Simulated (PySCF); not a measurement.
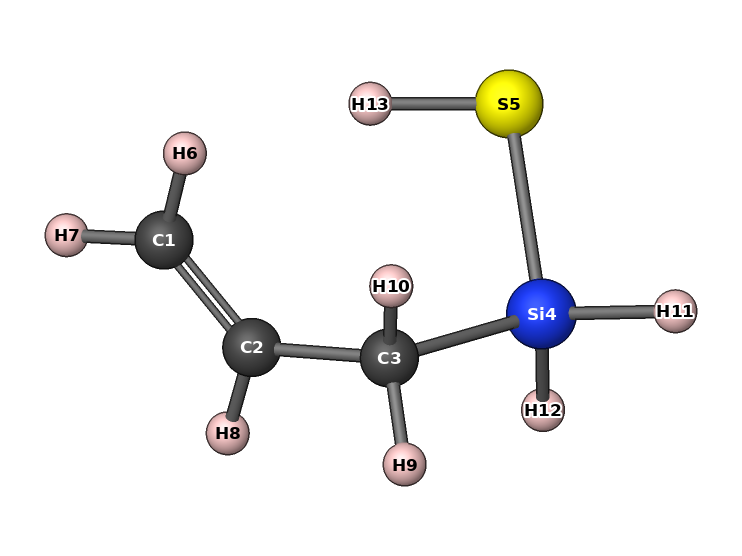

The questions are on Mulliken charges. Computed geometry: GFN2-xTB optimisation. No frequency run is at hand to confirm it as a minimum. Properties computed with PBE0/pcSseg-1, gas phase (PySCF 2.14.0).

Give the Mulliken charges atom by atom.

```csv
atom,value (e)
C1,−0.17
C2,−0.25
C3,−0.48
Si4,0.60
S5,−0.41
H6,0.12
H7,0.12
H8,0.12
H9,0.16
H10,0.16
H11,−0.06
H12,−0.06
H13,0.16
```

Mulliken values depend strongly on the basis set and can even reverse the polarity of a bond. The geometry is semi-empirical. Around Si such bond lengths and angles can be off by a tenth of an ångström or more and by several degrees, and values that hang on the shape move with them.

The PBE0/pcSseg-1 NMR shielding run behind this (13 atoms in its input) took 32 s (wall time) on one thread of Arm Neoverse N1, with a peak memory of 0.69 GiB. The host was shared with other jobs.
